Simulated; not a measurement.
# Pd(111) / 6.0 Å vacuum / Pd(111): current against voltage, part 2 of 2

How far does the current of Pd(111) / 6.0 Å vacuum / Pd(111) stay linear?

unnamed code; plane-wave DFT, PBE, PAW files; density and current solved under bias between two reservoirs (Landauer), atoms on ideal sites; PAW set soft_1 (the session's first sound run).

So far. Step 2 (The bias sweep): The biased cycles converged, and the potential of a lead differs from one period to the next by at most 27 meV, within some hundredths of an eV as wanted.

## (4) The same junction, with changed settings

The run is repeated with changed settings as a check of sensitivity.

w

This step: plane-wave DFT, PBE, PAW files; density and current solved under bias between two reservoirs (Landauer), atoms on ideal sites; changed: kpoints.mp_grid.shift = [0.5, 0.5, 0.0], scf.occupations.method = "cold", scf.occupations.width = 0.05; PAW set soft_1.

Input file input.yaml:

```yaml
crystal:
  lattice:
    - [2.7505039575, 0.0, 0.0]
    - [-1.3752519787, 2.3820063004, 0.0]
    - [0.0, 0.0, 64.9155415419]
  atoms:
    - { symbol: Pd, position: [0.0, 0.0, 0.1078324209] }
    - { symbol: Pd, position: [0.3333333333, 0.6666666667, 0.1424277894] }
    - { symbol: Pd, position: [0.6666666667, 0.3333333333, 0.1770231578] }
    - { symbol: Pd, position: [0.0, 0.0, 0.2116185262] }
    - { symbol: Pd, position: [0.3333333333, 0.6666666667, 0.2462138947] }
    - { symbol: Pd, position: [0.6666666667, 0.3333333333, 0.2808092631] }
    - { symbol: Pd, position: [0.0, 0.0, 0.3154046316] }
    - { symbol: Pd, position: [0.3333333333, 0.6666666667, 0.35] }
    - { symbol: Pd, position: [0.6666666667, 0.3333333333, 0.3845953684] }
    - { symbol: Pd, position: [0.0, 0.0, 0.4191907369] }
    - { symbol: Pd, position: [0.3333333333, 0.6666666667, 0.4537861053] }
    - { symbol: Pd, position: [0.0, 0.0, 0.5462138947] }
    - { symbol: Pd, position: [0.3333333333, 0.6666666667, 0.5808092631] }
    - { symbol: Pd, position: [0.6666666667, 0.3333333333, 0.6154046316] }
    - { symbol: Pd, position: [0.0, 0.0, 0.65] }
    - { symbol: Pd, position: [0.3333333333, 0.6666666667, 0.6845953684] }
    - { symbol: Pd, position: [0.6666666667, 0.3333333333, 0.7191907369] }
    - { symbol: Pd, position: [0.0, 0.0, 0.7537861053] }
    - { symbol: Pd, position: [0.3333333333, 0.6666666667, 0.7883814738] }
    - { symbol: Pd, position: [0.6666666667, 0.3333333333, 0.8229768422] }
    - { symbol: Pd, position: [0.0, 0.0, 0.8575722106] }
    - { symbol: Pd, position: [0.3333333333, 0.6666666667, 0.8921675791] }
kpoints:
  mp_grid: { grid: [8, 8, 1], shift: [0.5, 0.5, 0.0] }
hamiltonian:
  xc: pbe
  pseudopotentials: { kind: paw, paw: { folder: soft_1 } }
scf:
  occupations: { method: cold, width: 0.05 }
  max_iter: 80
output:
  current_voltage:
    leads: [[4, 5], [15, 16]]
    bias: [0.3, 0.6, 1.0, 1.5, 2.0]
    kmesh: [18, 18]
    de: 0.036
    electrode_ends: [10, 11]
  write_potential: true
  write_density: true
  volumetric_format: npy
```

Started as:

```console
dft run input.yaml --threads 4 --pin off --max-ram 15360MiB --backend cpu --events-out ev --progress --plain --runs-dir out
```

Numbers of over 12 decimals in the logs are rounded to 6 here.

Output:

```text
Warning: crystal.symmetry: narrowed to the stabiliser of the k-point mesh — unitary ops 12 → 4; excluded 8 operations that carry a point of the 8×8×1 mesh (shift [0.5, 0.5, 0]) off the mesh (the run samples exactly the mesh kpoints.mp_grid names, as under crystal.symmetry.detect: false, and its converged state has the mesh's symmetry, not the crystal's; ε∞, the Born charges and the force constants of a linear response (`dielectric:` by the response, `phonons.method: dfpt`) are averaged over those of the crystal's operations that the state keeps within a tolerance, where `mesh_tensors`, `unaveraged_element` or `gamma_mean_max_change_ev_ang2` stands beside them; [rest of the remark cut]
[...]
Crystal: 22 atoms, lattice volume = 425.308 Å³
Basis set: ecut = 420 eV, 8311 PW (Γ)
Bands: 238, of which v1, the nominal top of the filled ones, is band 198 counted from 1 (197 counted from 0)
Symmetry: 4 space group operations
k-points: 20 of 64
[...]
SCF iter   1: F=—  HF=-153422.031013 eV  |F-HF|=—  |Δ(HF+E_count)|=         —  Δρ=1.38e-1  dr2=1.26e2  ethr=3.10e-3  ⟨swp⟩=5.9  Hψ=18535  notcnv=0  defer=199
[...]
SCF iter  15: F=-153401.548022 eV  HF=-153401.548022 eV  |F-HF|=3.85e-8  |Δ(HF+E_count)|=   1.00e-8  S|Δr|=    0.00e0  Δρ=1.60e-6  dr2=4.15e-8  ethr=2.53e-11  ⟨swp⟩=12.3  Hψ=18372  notcnv=0
SCF 1 converged in 15 iterations: F = -153401.548022 eV  dr2 = 4.15e-8
[...]
bias +0 V, iteration  1: dr2 5.04e-1 eV, mean Fermi level 13.7283 eV
bias +0 V, iteration  2: dr2 1.54e-2 eV, mean Fermi level 13.7423 eV
bias +0 V, iteration  3: dr2 1.16e-2 eV, mean Fermi level 13.7335 eV
bias +0 V, iteration  4: dr2 7.76e-4 eV, mean Fermi level 13.7382 eV
bias +0 V, iteration  5: dr2 2.30e-4 eV, mean Fermi level 13.7372 eV
bias +0 V, iteration  6: dr2 8.45e-5 eV, mean Fermi level 13.7378 eV
bias +0 V, iteration  7: dr2 2.55e-5 eV, mean Fermi level 13.7383 eV
bias +0 V, iteration  8: dr2 6.30e-6 eV, mean Fermi level 13.7381 eV
bias +0 V, iteration  9: dr2 6.49e-7 eV, mean Fermi level 13.7380 eV
bias +0 V, iteration 10: dr2 1.79e-7 eV, mean Fermi level 13.7380 eV
bias +0 V, iteration 11: dr2 3.54e-8 eV, mean Fermi level 13.7380 eV
bias +0.3 V, iteration  1: dr2 1.41e3 eV, mean Fermi level 13.7726 eV
bias +0.3 V, iteration  2: dr2 2.04e2 eV, mean Fermi level 13.7453 eV
bias +0.3 V, iteration  3: dr2 8.17e0 eV, mean Fermi level 13.7359 eV
bias +0.3 V, iteration  4: dr2 1.71e-1 eV, mean Fermi level 13.7380 eV
bias +0.3 V, iteration  5: dr2 3.27e-3 eV, mean Fermi level 13.7383 eV
bias +0.3 V, iteration  6: dr2 2.23e-3 eV, mean Fermi level 13.7379 eV
bias +0.3 V, iteration  7: dr2 1.22e-4 eV, mean Fermi level 13.7382 eV
bias +0.3 V, iteration  8: dr2 3.65e-5 eV, mean Fermi level 13.7380 eV
bias +0.3 V, iteration  9: dr2 3.52e-6 eV, mean Fermi level 13.7381 eV
bias +0.3 V, iteration 10: dr2 1.38e-6 eV, mean Fermi level 13.7380 eV
bias +0.3 V, iteration 11: dr2 3.09e-7 eV, mean Fermi level 13.7381 eV
bias +0.3 V, iteration 12: dr2 1.91e-7 eV, mean Fermi level 13.7380 eV
bias +0.3 V, iteration 13: dr2 5.33e-8 eV, mean Fermi level 13.7381 eV
bias +0.6 V, iteration  1: dr2 2.68e-4 eV, mean Fermi level 13.7382 eV
bias +0.6 V, iteration  2: dr2 3.47e-3 eV, mean Fermi level 13.7380 eV
bias +0.6 V, iteration  3: dr2 4.31e-4 eV, mean Fermi level 13.7381 eV
bias +0.6 V, iteration  4: dr2 1.10e-4 eV, mean Fermi level 13.7380 eV
bias +0.6 V, iteration  5: dr2 1.60e-5 eV, mean Fermi level 13.7380 eV
bias +0.6 V, iteration  6: dr2 2.88e-6 eV, mean Fermi level 13.7380 eV
bias +0.6 V, iteration  7: dr2 6.15e-7 eV, mean Fermi level 13.7380 eV
bias +0.6 V, iteration  8: dr2 1.17e-6 eV, mean Fermi level 13.7380 eV
bias +0.6 V, iteration  9: dr2 1.71e-6 eV, mean Fermi level 13.7380 eV
bias +0.6 V, iteration 10: dr2 2.59e-7 eV, mean Fermi level 13.7380 eV
bias +0.6 V, iteration 11: dr2 1.95e-7 eV, mean Fermi level 13.7380 eV
bias +0.6 V, iteration 12: dr2 1.02e-7 eV, mean Fermi level 13.7380 eV
bias +0.6 V, iteration 13: dr2 2.19e-8 eV, mean Fermi level 13.7380 eV
bias +1 V, iteration  1: dr2 2.18e-4 eV, mean Fermi level 13.7381 eV
bias +1 V, iteration  2: dr2 3.51e-4 eV, mean Fermi level 13.7380 eV
bias +1 V, iteration  3: dr2 2.86e-4 eV, mean Fermi level 13.7381 eV
[...]
bias +2 V, iteration  5: dr2 6.25e-3 eV, mean Fermi level 13.7344 eV
bias +2 V, iteration  6: dr2 2.05e-3 eV, mean Fermi level 13.7344 eV
bias +2 V, iteration  7: dr2 2.29e-4 eV, mean Fermi level 13.7342 eV
bias +2 V, iteration  8: dr2 5.35e-5 eV, mean Fermi level 13.7339 eV
bias +2 V, iteration  9: dr2 1.16e-4 eV, mean Fermi level 13.7339 eV
bias +2 V, iteration 10: dr2 3.52e-5 eV, mean Fermi level 13.7339 eV
bias +2 V, iteration 11: dr2 5.91e-6 eV, mean Fermi level 13.7339 eV
bias +2 V, iteration 12: dr2 3.57e-6 eV, mean Fermi level 13.7339 eV
bias +2 V, iteration 13: dr2 1.72e-6 eV, mean Fermi level 13.7339 eV
bias +2 V, iteration 14: dr2 1.73e-6 eV, mean Fermi level 13.7339 eV
bias +2 V, iteration 15: dr2 1.45e-6 eV, mean Fermi level 13.7339 eV
bias +2 V, iteration 16: dr2 7.38e-8 eV, mean Fermi level 13.7339 eV
transmission: 323 of 3185 steps passed
transmission: 638 of 3185 steps passed
[...]
transmission: 3276 of 3276 steps passed
[...]
SCF converged after 15 iterations
Stability not checked: this state was not tested for a lower state beside it, because cold or Methfessel-Paxton smearing, or corrected tetrahedra, fill the levels in a way that the test cannot read (fill_not_monotonic; see scf.lower_state_search)
Free energy (F): -153401.548022 eV
[...]
Internal energy: -153401.553425 eV  (E = F + TS)
E sigma→0 (E₀):  -153401.549823 eV
Entropy (-TS):   0.005404 eV (0.246 meV/atom)
Fermi energy:    13.716187 eV
Step filling:    the computed levels leave a gap of 0.0001 eV = 0.0 smearing widths at the electron count; against every level under it full and every level over it empty, smearing changes F+E_penalty+E_count by -0.628 meV and its σ→0 estimate by -2.429 meV
[...]
--- Band table (eV; the first three rows and the last of 20) ---
  k-point 0: bands = [... 194 lower, 12.8433, 12.8570, 12.8572, 12.8693, 13.0207, 13.0302, 13.1390, 13.1543, ... 36 higher]
  k-point 1: bands = [... 194 lower, 12.9397, 12.9428, 12.9989, 13.0051, 13.1746, 13.1749, 13.3319, 13.3435, ... 36 higher]
  k-point 2: bands = [... 194 lower, 13.6517, 13.6530, 13.7022, 13.7024, 13.7964, 13.7965, 13.8316, 13.8323, ... 36 higher]
  k-point 19: bands = [... 194 lower, 13.9475, 13.9475, 13.9605, 13.9605, 14.3835, 14.3848, 14.8913, 14.8931, ... 36 higher]
--- Current–voltage curve ---
[...]
electrodes : end at 29.46 and 35.46 Å
  density    : 270 bands, filled at a thermal energy of 2.585e-2 eV; current at 300 K
[...]
+0.3     1.3761e-7           1.2466e-7            1.3755e-7       1.9460e-9     +0.300           3.49e-3           28.0   13
[...]
At 0 V the conductance is 4.2373e-7 S, 6.4674e12 S/m².
```

Elapsed: 42 min, on 4 threads of Arm Neoverse V2, shared host; peak memory 4.1 GiB; 2.3 h of CPU time.

Numbers from this step:

- free energy: -153401.5480 eV
- energy at zero smearing: -153401.5498 eV
- Fermi energy: 13.72 eV
- conductance at 0 V: 6.47e12 S/m²
- conductance at 0 V per cell: 0.005469 G₀
- current at 0.3 V: 1.38e-7 A
- voltage drop at 0.3 V: 0.2996 V
- current at 0.6 V: 2.94e-7 A
- voltage drop at 0.6 V: 0.5991 V
- current at 1 V: 5.43e-7 A
- voltage drop at 1 V: 0.9981 V
- current at 1.5 V: 8.70e-7 A
- voltage drop at 1.5 V: 1.496 V
- current at 2 V: 1.08e-6 A
- voltage drop at 2 V: 1.992 V
- I/V at the lowest positive bias, per cell: 0.005920 G₀

Cell area 6.552 Å². Table of current through one cell, I by bias:

```csv
bias (V),"current through one cell, I (μA)"
0.000,0
0.300,0.138
0.600,0.294
1.000,0.543
1.500,0.870
2.000,1.08
```

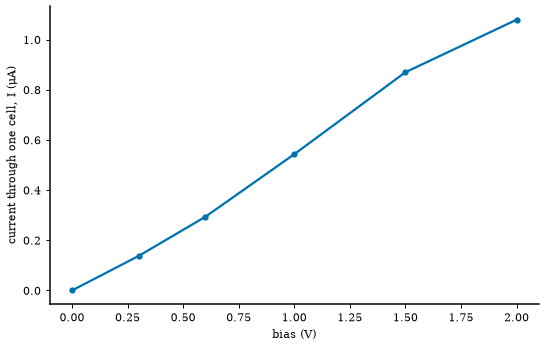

Current through one cell, I, plotted against bias.

Curves for up to five of the biases; the window between the two Fermi levels is ±V/2. Transmission per spin, zone mean against energy, zero at the mean Fermi level; read off at these points:

```csv
energy (eV),0 V,0.3 V,0.6 V,1.5 V,2 V
-1.20,-,-,-,-,0.00179
-1.00,-,-,-,0.00310,0.00196
-0.80,-,-,-,0.00357,0.00244
-0.60,-,-,-,0.00706,0.00348
-0.40,-,0.00568,0.00704,0.00461,0.00625
-0.25,0.00768,0.00833,0.00498,0.00660,0.00536
-0.20,0.00720,0.00757,0.00530,0.00912,0.00525
-0.14,0.00744,0.00647,0.00707,0.00781,0.00555
-0.11,0.00644,0.00618,0.00759,0.00792,0.00561
-0.07,0.00664,0.00598,0.00727,0.00807,0.00615
0.00,0.00533,0.00604,0.00653,0.00780,0.00813
0.20,0.00550,0.00555,0.00633,0.00663,0.00963
0.32,-,0.00596,0.00618,0.0113,0.00930
0.40,-,0.00633,0.00646,0.0102,0.00853
0.60,-,-,-,0.00969,0.0117
0.80,-,-,-,0.00974,0.00907
1.00,-,-,-,0.00865,0.00937
1.20,-,-,-,-,0.0116
```

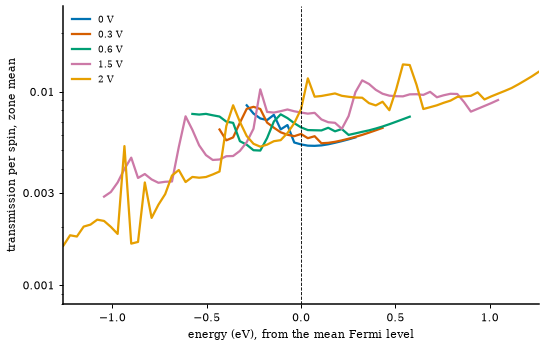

Transmission per spin, zone mean against energy.

Table of open channels of the leads at 0 V, zone mean by energy, zero at the Fermi level:

```csv
energy (eV),channels left,channels right
-0.288,1.94,1.94
-0.252,1.98,1.98
-0.216,1.99,1.99
-0.180,2.06,2.06
-0.144,2.06,2.06
-0.108,1.86,1.86
-0.072,1.82,1.82
-0.036,1.65,1.65
0.000,1.52,1.52
0.036,1.37,1.37
0.072,1.12,1.12
0.108,1.00,1.00
0.144,0.910,0.910
0.180,0.886,0.886
0.216,0.929,0.929
0.252,0.664,0.664
0.288,0.651,0.651
```

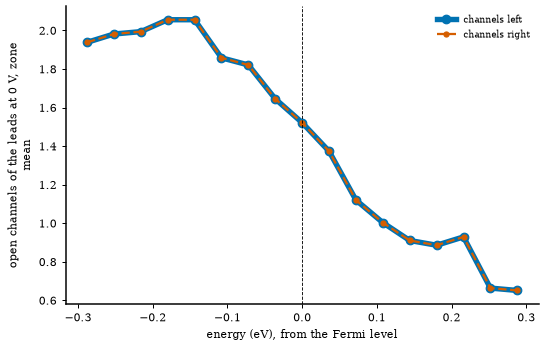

Open channels of the leads at 0 V, zone mean against energy.

The Hartree potential energy less that at 0 V, planar mean by z:

```csv
z (Å),0.3 V (eV),0.6 V (eV),1 V (eV),1.5 V (eV),2 V (eV)
5,0.134,0.269,0.448,0.671,0.893
10,0.150,0.300,0.500,0.749,0.995
15,0.150,0.299,0.499,0.748,0.993
20,0.149,0.299,0.497,0.746,0.991
25,0.150,0.300,0.499,0.749,0.994
30,0.151,0.300,0.501,0.749,0.993
35,-0.150,-0.301,-0.502,-0.753,-0.996
40,-0.150,-0.300,-0.500,-0.750,-1.00
45,-0.150,-0.300,-0.500,-0.750,-1.00
50,-0.149,-0.299,-0.498,-0.748,-1.00
55,-0.150,-0.300,-0.500,-0.750,-1.00
60,-0.133,-0.264,-0.442,-0.662,-0.887
```

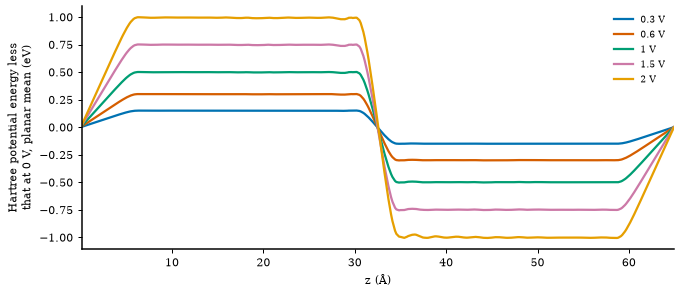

Hartree potential energy less that at 0 V, planar mean, plotted against z.

With the changed settings the conductance at 0 V moves by 2.5 % from the earlier run's 6.3e12 S/m².

## (5) Outcome

```yaml
conductance_at_0_v: 6.3e12 S/m²
current_density_at_0p3_v: 2.06e12 A/m²
current_density_at_0p6_v: 4.56e12 A/m²
current_density_at_1_v: 8.30e12 A/m²
current_density_at_1p5_v: 1.34e13 A/m²
current_density_at_2_v: 1.71e13 A/m²
voltage_drop_at_2_v: 1.99 V
```

What this shows: The junction passes 1.7e13 A/m² at 2 V and has a conductance of 6.3e12 S/m² at 0 V. With 0.0053 G0 per surface cell the junction is in the tunnelling regime. 99.6 % of the bias falls between the cuts in the two leads at 2 V, the rest at the reservoirs. I/V changes by a factor of 1.2 from 0.3 to 2 V: the curve is superlinear. I/V reads 1, 1.1, 1.2, 1.3 and 1.2 of its value at 0.3 V along the sweep, and the conductance at 0 V is 0.92 of it. At such a bias the atoms are still frozen at their places and the functional is that of the ground state; both are approximations. On every other k-point the current differs by up to 11 % (at 0.6 V), so the mesh isn't converged.

[Logs are printed without paths, hosts, clocks, repeated set-up lines and the standing remarks that a program may print on its own settings, such as how far it seeks lower states.]

[Hosts, paths, dates, database ids (printed as entryN), source tags and the programs' standing remarks are cut or masked in the printed files.]
